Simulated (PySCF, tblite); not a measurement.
# C₃H₁₃PSi, a complex of two parts: infrared bands, NMR shifts, interaction energy, core binding energies and electronic excitations, part 2 of 3

tblite 0.8.0 and PySCF 2.14.0. Atoms count from 0, parts from 1. Earlier steps stand in the parts before.

## 5. Counterpoise and decomposition: PBE0-D3(BJ)/def2-SVPD

The job: settings as JSON, then the geometry in Å.

```
{"job": {"kind": "inter", "xc": "PBE0", "basis": "def2-SVPD", "disp": "d3bj", "pairs": false}, "charge": 0, "multiplicity": 1, "parts": [{"atoms": "0-13", "charge": 0, "multiplicity": 1}, {"atoms": "14-17", "charge": 0, "multiplicity": 1}]}
C     -1.829488     0.005002     0.041408
Si    -0.000688     0.524108    -0.039737
C      0.858577    -0.415807    -1.452225
C      0.846449     0.114066     1.616194
H     -2.327530     0.177111    -0.908423
H     -1.926301    -1.054277     0.270378
H     -2.371851     0.557306     0.803306
H      0.088013     1.977867    -0.277561
H      0.443741    -0.137257    -2.416118
H      0.731376    -1.490490    -1.346468
H      1.924634    -0.210966    -1.480167
H      0.825996    -0.952714     1.822026
H      0.357511     0.616052     2.445926
H      1.886817     0.425180     1.613520
P     -1.962398    -2.849685    -2.087461
H     -1.318195    -3.582157    -1.097979
H     -2.162941    -3.984098    -2.862219
H     -3.195656    -2.998862    -1.467904
```

Level: PBE0-D3(BJ)/def2-SVPD interaction energy, counterpoise and uncorrected, gas phase.

Standard output:

```text
part 1, own basis, geometry of the cluster
coarse grid: 11088 points
cycle   1  E = -409.2972079873  dE = -8.119e-02  |g| = 4.780e-01  |ddm| = 4.286e+00
cycle   2  E = -409.2841903915  dE =  1.302e-02  |g| = 5.225e-01  |ddm| = 1.036e+00
cycle   3  E = -409.3578423893  dE = -7.365e-02  |g| = 1.797e-02  |ddm| = 5.485e-01
cycle   4  E = -409.3579388705  dE = -9.648e-05  |g| = 8.142e-03  |ddm| = 5.596e-02
cycle   5  E = -409.3579608306  dE = -2.196e-05  |g| = 7.838e-04  |ddm| = 1.601e-02
cycle   6  E = -409.3579610443  dE = -2.137e-07  |g| = 2.252e-04  |ddm| = 2.222e-03
final grid: 99272 points
cycle   7  E = -409.4110454709  dE = -2.233e-05  |g| = 7.343e-03  |ddm| = 6.712e-02
cycle   8  E = -409.4110416428  dE =  3.828e-06  |g| = 8.285e-03  |ddm| = 1.719e-02
cycle   9  E = -409.4110596377  dE = -1.799e-05  |g| = 1.421e-04  |ddm| = 8.622e-03
cycle  10  E = -409.4110596439  dE = -6.183e-09  |g| = 6.211e-05  |ddm| = 4.178e-04
cycle  11  E = -409.4110596452  dE = -1.291e-09  |g| = 6.884e-06  |ddm| = 1.276e-04
cycle  12  E = -409.4110596452  dE = -1.353e-11  |g| = 3.215e-06  |ddm| = 1.624e-05
converged SCF energy = -409.4110596452

part 2, own basis, geometry of the cluster
coarse grid: 3488 points
cycle   1  E = -342.8590615752  dE = -1.466e-01  |g| = 6.739e-02  |ddm| = 1.709e+00
cycle   2  E = -342.8601853663  dE = -1.124e-03  |g| = 4.993e-02  |ddm| = 3.727e-01
cycle   3  E = -342.8610415692  dE = -8.562e-04  |g| = 4.759e-03  |ddm| = 1.077e-01
cycle   4  E = -342.8610487117  dE = -7.143e-06  |g| = 1.179e-03  |ddm| = 1.047e-02
final grid: 28048 points
cycle   5  E = -342.8974650356  dE = -3.639e-06  |g| = 1.706e-03  |ddm| = 3.649e-02
cycle   6  E = -342.8974653596  dE = -3.241e-07  |g| = 1.430e-03  |ddm| = 5.477e-03
cycle   7  E = -342.8974660816  dE = -7.220e-07  |g| = 1.396e-05  |ddm| = 2.839e-03
cycle   8  E = -342.8974660818  dE = -1.437e-10  |g| = 4.428e-06  |ddm| = 7.359e-05
converged SCF energy = -342.8974660818

part 1, own basis, relaxed alone
coarse grid: 11088 points
cycle   1  E = -409.2968899991  dE = -8.077e-02  |g| = 4.785e-01  |ddm| = 4.292e+00
cycle   2  E = -409.2838076519  dE =  1.308e-02  |g| = 5.233e-01  |ddm| = 1.038e+00
cycle   3  E = -409.3576668821  dE = -7.386e-02  |g| = 1.802e-02  |ddm| = 5.501e-01
cycle   4  E = -409.3577638519  dE = -9.697e-05  |g| = 8.147e-03  |ddm| = 5.616e-02
cycle   5  E = -409.3577858455  dE = -2.199e-05  |g| = 7.716e-04  |ddm| = 1.602e-02
cycle   6  E = -409.3577860553  dE = -2.098e-07  |g| = 2.107e-04  |ddm| = 2.213e-03
final grid: 99272 points
cycle   7  E = -409.4110044284  dE = -2.091e-05  |g| = 7.413e-03  |ddm| = 6.379e-02
cycle   8  E = -409.4110004958  dE =  3.933e-06  |g| = 8.383e-03  |ddm| = 1.735e-02
cycle   9  E = -409.4110189177  dE = -1.842e-05  |g| = 1.423e-04  |ddm| = 8.725e-03
cycle  10  E = -409.4110189239  dE = -6.187e-09  |g| = 6.063e-05  |ddm| = 4.121e-04
cycle  11  E = -409.4110189251  dE = -1.232e-09  |g| = 6.448e-06  |ddm| = 1.232e-04
cycle  12  E = -409.4110189251  dE = -8.868e-12  |g| = 2.867e-06  |ddm| = 1.535e-05
converged SCF energy = -409.4110189251

part 2, own basis, relaxed alone
coarse grid: 3488 points
cycle   1  E = -342.8589565709  dE = -1.446e-01  |g| = 6.771e-02  |ddm| = 1.711e+00
cycle   2  E = -342.8600941044  dE = -1.138e-03  |g| = 5.023e-02  |ddm| = 3.771e-01
cycle   3  E = -342.8609600636  dE = -8.660e-04  |g| = 4.672e-03  |ddm| = 1.081e-01
cycle   4  E = -342.8609669203  dE = -6.857e-06  |g| = 1.157e-03  |ddm| = 1.030e-02
final grid: 28048 points
cycle   5  E = -342.8973341660  dE = -3.899e-06  |g| = 1.760e-03  |ddm| = 3.649e-02
cycle   6  E = -342.8973345173  dE = -3.513e-07  |g| = 1.466e-03  |ddm| = 5.753e-03
cycle   7  E = -342.8973352765  dE = -7.591e-07  |g| = 1.410e-05  |ddm| = 2.911e-03
cycle   8  E = -342.8973352766  dE = -1.769e-10  |g| = 3.451e-06  |ddm| = 7.617e-05
converged SCF energy = -342.8973352766

cluster
final grid: 127312 points
cycle   1  E = -752.3086885631  dE = -2.581e-03  |g| = 1.138e-02  |ddm| = 1.141e+00
cycle   2  E = -752.3087005158  dE = -1.195e-05  |g| = 1.086e-02  |ddm| = 7.074e-02
cycle   3  E = -752.3087348848  dE = -3.437e-05  |g| = 1.369e-03  |ddm| = 1.582e-02
cycle   4  E = -752.3087353239  dE = -4.391e-07  |g| = 5.585e-04  |ddm| = 3.445e-03
cycle   5  E = -752.3087354239  dE = -9.997e-08  |g| = 7.480e-05  |ddm| = 1.057e-03
cycle   6  E = -752.3087354256  dE = -1.689e-09  |g| = 2.138e-05  |ddm| = 1.462e-04
cycle   7  E = -752.3087354257  dE = -1.214e-10  |g| = 6.215e-06  |ddm| = 3.487e-05
converged SCF energy = -752.3087354257

part 1 in the basis of the cluster
final grid: 127312 points
cycle   1  E = -409.4114396361  dE = -3.837e-04  |g| = 1.027e-03  |ddm| = 4.047e-01
cycle   2  E = -409.4114400906  dE = -4.545e-07  |g| = 2.354e-04  |ddm| = 1.284e-02
cycle   3  E = -409.4114400993  dE = -8.656e-09  |g| = 1.661e-04  |ddm| = 9.243e-04
cycle   4  E = -409.4114401074  dE = -8.089e-09  |g| = 3.367e-05  |ddm| = 2.716e-04
cycle   5  E = -409.4114401077  dE = -2.950e-10  |g| = 5.761e-06  |ddm| = 4.635e-05
converged SCF energy = -409.4114401077

part 2 in the basis of the cluster
final grid: 127312 points
cycle   1  E = -342.8987946368  dE = -1.338e-03  |g| = 3.423e-03  |ddm| = 1.001e+00
cycle   2  E = -342.8988018672  dE = -7.230e-06  |g| = 8.975e-04  |ddm| = 6.783e-02
cycle   3  E = -342.8988020742  dE = -2.070e-07  |g| = 5.242e-04  |ddm| = 5.705e-03
cycle   4  E = -342.8988021714  dE = -9.714e-08  |g| = 3.899e-05  |ddm| = 1.569e-03
cycle   5  E = -342.8988021720  dE = -6.726e-10  |g| = 5.493e-06  |ddm| = 1.021e-04
converged SCF energy = -342.8988021720

Interaction energy (kcal/mol)
  counterpoise       -0.906
  uncorrected        -1.991
  dispersion part    -1.852
  deformation        -0.109
  binding            -1.015

Decomposition of the uncorrected value (kcal/mol)
  electrostatic      -1.246
  Pauli               2.755
  orbital            -1.649
  dispersion         -1.852

Charge of each part in the cluster: 0.005 -0.005
```

Wall time 41 s (1 thread of Intel Xeon Platinum 8559C, shared host); peak memory 0.61 GiB.

Contacts at this geometry (a selection, picked against the atoms' radii; other short pairs can be missing):

```
   atoms  distance (Å)  kind (by distance and angle)  angle (°)
C0···P14          3.56     at van der Waals distance          –
```

The decomposition goes in steps from the parts' own densities: electrostatics between them unchanged, then the rise on making their orbitals orthogonal (called Pauli here; it holds the exchange-correlation between the parts too, so it can be small or negative at long range), then orbital relaxation, then the dispersion term. Charges of the parts share the cluster's density out in proportion to the parts' own densities.

The SCF energies in the log hold no dispersion term; the tabulated energies do.

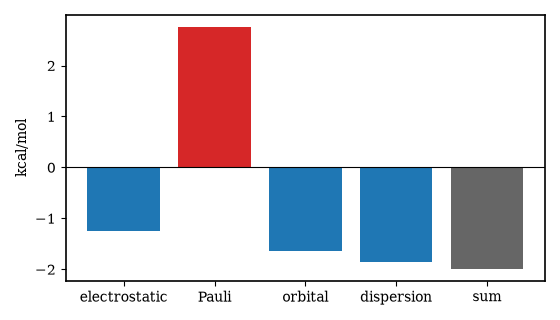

The terms of the uncorrected interaction energy.

The parts:

```
part      SMILES  deformation (kcal/mol)  HOMO alone (eV)  charge in the cluster (e)
   1  C[SiH](C)C                   -0.03            -8.52                      0.005
   2           P                   -0.08            -7.85                     -0.005
```

A deformation below zero shows that the part was relaxed at another level.

## 6. Core-electron binding energies: SCAN, X2C

Same as in step 5 but for these lines:

```diff
@@ -1,2 +1,2 @@
-{"job": {"kind": "inter", "xc": "PBE0", "basis": "def2-SVPD", "disp": "d3bj", "pairs": false}, "charge": 0, "multiplicity": 1, "parts": [{"atoms": "0-13", "charge": 0, "multiplicity": 1}, {"atoms": "14-17", "charge": 0, "multiplicity": 1}]}
+{"job": {"kind": "xps", "holes": 2}, "charge": 0, "multiplicity": 1, "parts": [{"atoms": "0-13", "charge": 0, "multiplicity": 1}, {"atoms": "14-17", "charge": 0, "multiplicity": 1}]}
 C     -1.829488     0.005002     0.041408
```

Level: delta-SCF UKS SCAN, pcX-2 on the ionised atom, pcseg-1 elsewhere, spin-free X2C.

Standard output:

```text
ground state, core basis on atom 0 (C), 174 functions
  cycle   1  E = -754.11116613  |g| = 6.66e-01
  cycle   2  E = -754.03126027  |g| = 8.39e-01
  cycle   3  E = -754.23077355  |g| = 4.92e-02
  cycle   4  E = -754.23142397  |g| = 2.25e-02
  cycle   5  E = -754.23156070  |g| = 7.51e-03
  cycle   6  E = -754.23157410  |g| = 2.99e-03
  cycle   7  E = -754.23157724  |g| = 4.99e-04
  E(ground) = -754.29144243 Eh
hole in C 1s of atom 0
  cycle   1  E = -743.01542391  |g| = 1.51e+00
  cycle   2  E = -742.46214925  |g| = 1.72e+00
  cycle   3  E = -743.54661861  |g| = 3.07e-01
  cycle   4  E = -743.58178656  |g| = 9.13e-02
  cycle   5  E = -743.58550335  |g| = 3.61e-02
  cycle   6  E = -743.58615041  |g| = 6.53e-03
  cycle   7  E = -743.58617352  |g| = 2.93e-03
  cycle   8  E = -743.58618038  |g| = 8.49e-04
  cycle   9  E = -743.58618189  |g| = 4.46e-04
  E(ion) = -743.64458858 Eh   <S^2> = 0.7666   hole on atom = 1.000   binding energy = 289.716 eV
ground state, core basis on atom 14 (P), 185 functions
  cycle   1  E = -754.34559823  |g| = 3.40e-01
  cycle   2  E = -754.34562398  |g| = 2.96e-02
  cycle   3  E = -754.34554559  |g| = 3.38e-02
  cycle   4  E = -754.34588294  |g| = 3.86e-03
  cycle   5  E = -754.34588494  |g| = 1.79e-03
  cycle   6  E = -754.34588620  |g| = 1.03e-04
  E(ground) = -754.37568773 Eh
hole in P 2p of atom 14
  cycle   1  E = -748.92860640  |g| = 1.37e+00
  cycle   2  E = -744.56008145  |g| = 1.99e+00
  cycle   3  E = -745.98785350  |g| = 1.42e+00
  cycle   4  E = -749.26800265  |g| = 2.08e-01
  cycle   5  E = -749.28472886  |g| = 1.43e-01
  cycle   6  E = -749.29580621  |g| = 5.04e-02
  cycle   7  E = -749.29729254  |g| = 2.13e-02
  cycle   8  E = -749.29757078  |g| = 7.76e-03
  cycle   9  E = -749.29760694  |g| = 2.79e-03
  cycle  10  E = -749.29761235  |g| = 6.78e-04
  cycle  11  E = -749.29761213  |g| = 2.15e-04
  E(ion) = -749.33824107 Eh   <S^2> = 0.7531   hole on atom = 1.002   binding energy = 137.076 eV
  2p3/2 = 136.854 eV   2p1/2 = 137.746 eV

== part 1 alone, relaxed ==
ground state, core basis on atom 0 (C), 141 functions
  cycle   1  E = -410.24903567  |g| = 6.55e-01
  cycle   2  E = -410.17090152  |g| = 8.24e-01
  cycle   3  E = -410.36197471  |g| = 4.16e-02
  cycle   4  E = -410.36242743  |g| = 1.95e-02
  cycle   5  E = -410.36252761  |g| = 6.86e-03
  cycle   6  E = -410.36253838  |g| = 2.83e-03
  cycle   7  E = -410.36253968  |g| = 2.73e-04
  E(ground) = -410.39983760 Eh
hole in C 1s of atom 0
  cycle   1  E = -399.14519264  |g| = 1.50e+00
  cycle   2  E = -398.64756662  |g| = 1.69e+00
  cycle   3  E = -399.67591379  |g| = 2.96e-01
  cycle   4  E = -399.70743820  |g| = 8.75e-02
  cycle   5  E = -399.71084218  |g| = 3.40e-02
  cycle   6  E = -399.71141488  |g| = 5.89e-03
  cycle   7  E = -399.71143669  |g| = 2.38e-03
  cycle   8  E = -399.71144106  |g| = 7.41e-04
  cycle   9  E = -399.71144169  |g| = 3.61e-04
  E(ion) = -399.74766261 Eh   <S^2> = 0.7665   hole on atom = 1.000   binding energy = 289.860 eV

== part 2 alone, relaxed ==
ground state, core basis on atom 0 (P), 75 functions
  cycle   1  E = -344.00080043  |g| = 1.46e-01
  cycle   2  E = -344.00245333  |g| = 1.17e-01
  cycle   3  E = -344.00607921  |g| = 2.67e-02
  cycle   4  E = -344.00617451  |g| = 4.69e-03
  cycle   5  E = -344.00617982  |g| = 1.26e-03
  cycle   6  E = -344.00617928  |g| = 1.20e-04
  E(ground) = -343.99589092 Eh
hole in P 2p of atom 0
  cycle   1  E = -338.58927596  |g| = 1.37e+00
  cycle   2  E = -338.67732190  |g| = 9.90e-01
  cycle   3  E = -338.94089860  |g| = 1.45e-01
  cycle   4  E = -338.95061016  |g| = 5.79e-02
  cycle   5  E = -338.95239124  |g| = 1.39e-02
  cycle   6  E = -338.95246692  |g| = 3.65e-03
  cycle   7  E = -338.95247640  |g| = 8.89e-04
  cycle   8  E = -338.95247717  |g| = 2.46e-04
  E(ion) = -338.95378534 Eh   <S^2> = 0.7533   hole on atom = 1.002   binding energy = 137.203 eV
  2p3/2 = 136.982 eV   2p1/2 = 137.874 eV
```

Wall time 30 s (1 thread of Intel Xeon Platinum 8559C, shared host); peak memory 0.52 GiB.

Binding energies by hole, beside the orbital energy of the ground state; the difference holds orbital relaxation and, for a density functional, its self-interaction error:

```
      hole  stands for               environment  ΔSCF (eV; 2p as the shell's mean)  −ε (eV)   ⟨S²⟩
 C1s on C0          C0  carbon bonded to Si, 3 H                             289.72    272.9  0.767
P2p on P14         P14  phosphorus bonded to 3 H                             137.15    125.6  0.753
```

With the spin-orbit splitting: P14 2p3/2 136.85, 2p1/2 137.75 eV. The table gives each 2p level as the mean over the whole 2p shell (two parts 2p3/2, one part 2p1/2), which differs a little from the single hole in the log.

What binding changes (parts relaxed alone, same level, their own basis):

```
      hole  alone (eV)  in the cluster  change (eV)
 C1s on C0      289.86          289.72        -0.14
P2p on P14      137.28          137.15        -0.13
```

## 7. Interaction energy: PBE0-D4/def2-SVPD

Same as in step 6 but for these lines:

```diff
@@ -1,2 +1,2 @@
-{"job": {"kind": "xps", "holes": 2}, "charge": 0, "multiplicity": 1, "parts": [{"atoms": "0-13", "charge": 0, "multiplicity": 1}, {"atoms": "14-17", "charge": 0, "multiplicity": 1}]}
+{"job": {"kind": "inter", "xc": "PBE0", "basis": "def2-SVPD", "disp": "d4", "scf": {"guess": "huckel"}, "grid": 1}, "charge": 0, "multiplicity": 1, "parts": [{"atoms": "0-13", "charge": 0, "multiplicity": 1}, {"atoms": "14-17", "charge": 0, "multiplicity": 1}]}
 C     -1.829488     0.005002     0.041408
```

Level: PBE0-D4/def2-SVPD interaction energy, counterpoise and uncorrected, gas phase.

Standard output:

```text
part 1, own basis, geometry of the cluster
final grid: 46672 points
cycle   1  E = -407.9587539853  dE = -5.496e-01  |g| = 2.410e+00  |ddm| = 5.510e+00
cycle   2  E = -407.3205997525  dE =  6.382e-01  |g| = 2.514e+00  |ddm| = 7.725e+00
cycle   3  E = -409.3896681767  dE = -2.069e+00  |g| = 2.472e-01  |ddm| = 6.473e+00
cycle   4  E = -409.4082703649  dE = -1.860e-02  |g| = 9.499e-02  |ddm| = 7.145e-01
cycle   5  E = -409.4110352811  dE = -2.765e-03  |g| = 8.937e-03  |ddm| = 1.702e-01
cycle   6  E = -409.4110562650  dE = -2.098e-05  |g| = 3.102e-03  |ddm| = 2.520e-02
cycle   7  E = -409.4110595731  dE = -3.308e-06  |g| = 4.101e-04  |ddm| = 6.485e-03
cycle   8  E = -409.4110596263  dE = -5.317e-08  |g| = 1.214e-04  |ddm| = 1.205e-03
cycle   9  E = -409.4110596299  dE = -3.654e-09  |g| = 4.701e-05  |ddm| = 2.128e-04
cycle  10  E = -409.4110596306  dE = -6.194e-10  |g| = 3.167e-06  |ddm| = 7.495e-05
converged SCF energy = -409.4110596306

part 2, own basis, geometry of the cluster
final grid: 13832 points
cycle   1  E = -342.8073233364  dE = -1.895e-01  |g| = 5.236e-01  |ddm| = 2.441e+00
cycle   2  E = -342.8451648993  dE = -3.784e-02  |g| = 3.957e-01  |ddm| = 1.972e+00
cycle   3  E = -342.8972675117  dE = -5.210e-02  |g| = 2.215e-02  |ddm| = 7.829e-01
cycle   4  E = -342.8974572959  dE = -1.898e-04  |g| = 6.186e-03  |ddm| = 4.454e-02
cycle   5  E = -342.8974730857  dE = -1.579e-05  |g| = 1.137e-04  |ddm| = 9.777e-03
cycle   6  E = -342.8974730947  dE = -9.031e-09  |g| = 2.035e-05  |ddm| = 3.815e-04
cycle   7  E = -342.8974730949  dE = -2.094e-10  |g| = 6.486e-06  |ddm| = 6.405e-05
converged SCF energy = -342.8974730949

part 1, own basis, relaxed alone
final grid: 46672 points
cycle   1  E = -407.9604769821  dE = -5.506e-01  |g| = 2.408e+00  |ddm| = 5.514e+00
cycle   2  E = -407.3232856489  dE =  6.372e-01  |g| = 2.513e+00  |ddm| = 7.695e+00
cycle   3  E = -409.3896342604  dE = -2.066e+00  |g| = 2.471e-01  |ddm| = 6.436e+00
cycle   4  E = -409.4082436642  dE = -1.861e-02  |g| = 9.475e-02  |ddm| = 7.158e-01
cycle   5  E = -409.4109954935  dE = -2.752e-03  |g| = 8.916e-03  |ddm| = 1.699e-01
cycle   6  E = -409.4110163955  dE = -2.090e-05  |g| = 3.085e-03  |ddm| = 2.518e-02
cycle   7  E = -409.4110196840  dE = -3.288e-06  |g| = 3.859e-04  |ddm| = 6.495e-03
cycle   8  E = -409.4110197359  dE = -5.190e-08  |g| = 3.893e-05  |ddm| = 1.195e-03
cycle   9  E = -409.4110197365  dE = -6.140e-10  |g| = 9.187e-06  |ddm| = 1.738e-04
converged SCF energy = -409.4110197365

part 2, own basis, relaxed alone
final grid: 13832 points
cycle   1  E = -342.8080325547  dE = -1.902e-01  |g| = 5.212e-01  |ddm| = 2.442e+00
cycle   2  E = -342.8458945668  dE = -3.786e-02  |g| = 3.929e-01  |ddm| = 1.969e+00
cycle   3  E = -342.8971264425  dE = -5.123e-02  |g| = 2.181e-02  |ddm| = 7.788e-01
cycle   4  E = -342.8973100170  dE = -1.836e-04  |g| = 6.112e-03  |ddm| = 4.416e-02
cycle   5  E = -342.8973254236  dE = -1.541e-05  |g| = 1.129e-04  |ddm| = 9.783e-03
cycle   6  E = -342.8973254326  dE = -8.999e-09  |g| = 1.838e-05  |ddm| = 3.711e-04
cycle   7  E = -342.8973254327  dE = -1.939e-10  |g| = 1.740e-06  |ddm| = 6.131e-05
converged SCF energy = -342.8973254327

cluster
final grid: 60504 points
cycle   1  E = -750.7764013576  dE = -7.352e-01  |g| = 2.456e+00  |ddm| = 6.289e+00
cycle   2  E = -750.0753473423  dE =  7.011e-01  |g| = 2.595e+00  |ddm| = 9.864e+00
cycle   3  E = -752.2804927686  dE = -2.205e+00  |g| = 2.827e-01  |ddm| = 8.646e+00
cycle   4  E = -752.3044597349  dE = -2.397e-02  |g| = 1.159e-01  |ddm| = 8.318e-01
cycle   5  E = -752.3086824418  dE = -4.223e-03  |g| = 1.433e-02  |ddm| = 2.263e-01
cycle   6  E = -752.3087339653  dE = -5.152e-05  |g| = 7.238e-03  |ddm| = 3.428e-02
cycle   7  E = -752.3087486485  dE = -1.468e-05  |g| = 1.504e-03  |ddm| = 1.140e-02
cycle   8  E = -752.3087493050  dE = -6.565e-07  |g| = 2.562e-04  |ddm| = 2.534e-03
cycle   9  E = -752.3087493281  dE = -2.308e-08  |g| = 4.276e-05  |ddm| = 6.281e-04
cycle  10  E = -752.3087493287  dE = -6.648e-10  |g| = 1.128e-05  |ddm| = 1.223e-04
converged SCF energy = -752.3087493287

part 1 in the basis of the cluster
final grid: 60504 points
cycle   1  E = -409.4114430247  dE = -3.837e-04  |g| = 1.029e-03  |ddm| = 4.045e-01
cycle   2  E = -409.4114434799  dE = -4.552e-07  |g| = 2.414e-04  |ddm| = 1.283e-02
cycle   3  E = -409.4114434888  dE = -8.899e-09  |g| = 1.725e-04  |ddm| = 9.309e-04
cycle   4  E = -409.4114434975  dE = -8.688e-09  |g| = 3.466e-05  |ddm| = 2.772e-04
cycle   5  E = -409.4114434978  dE = -3.109e-10  |g| = 5.793e-06  |ddm| = 4.799e-05
converged SCF energy = -409.4114434978

part 2 in the basis of the cluster
final grid: 60504 points
cycle   1  E = -342.8988070649  dE = -1.338e-03  |g| = 3.423e-03  |ddm| = 1.002e+00
cycle   2  E = -342.8988142920  dE = -7.227e-06  |g| = 8.966e-04  |ddm| = 6.793e-02
cycle   3  E = -342.8988144984  dE = -2.064e-07  |g| = 5.239e-04  |ddm| = 5.707e-03
cycle   4  E = -342.8988145955  dE = -9.703e-08  |g| = 3.898e-05  |ddm| = 1.570e-03
cycle   5  E = -342.8988145961  dE = -6.714e-10  |g| = 5.499e-06  |ddm| = 1.022e-04
converged SCF energy = -342.8988145961

Interaction energy (kcal/mol)
  counterpoise       -0.824
  uncorrected        -1.909
  dispersion part    -1.771
  deformation        -0.119
  binding            -0.943

Decomposition of the uncorrected value (kcal/mol)
  electrostatic      -1.246
  Pauli               2.756
  orbital            -1.649
  dispersion         -1.771

Charge of each part in the cluster: 0.005 -0.005
```

It took 23 s on 1 thread of Intel Xeon Platinum 8559C, shared host; peak memory 0.69 GiB.

Counterpoise interaction energy: -0.82 kcal/mol.

(Continued in part 3 of 3.)
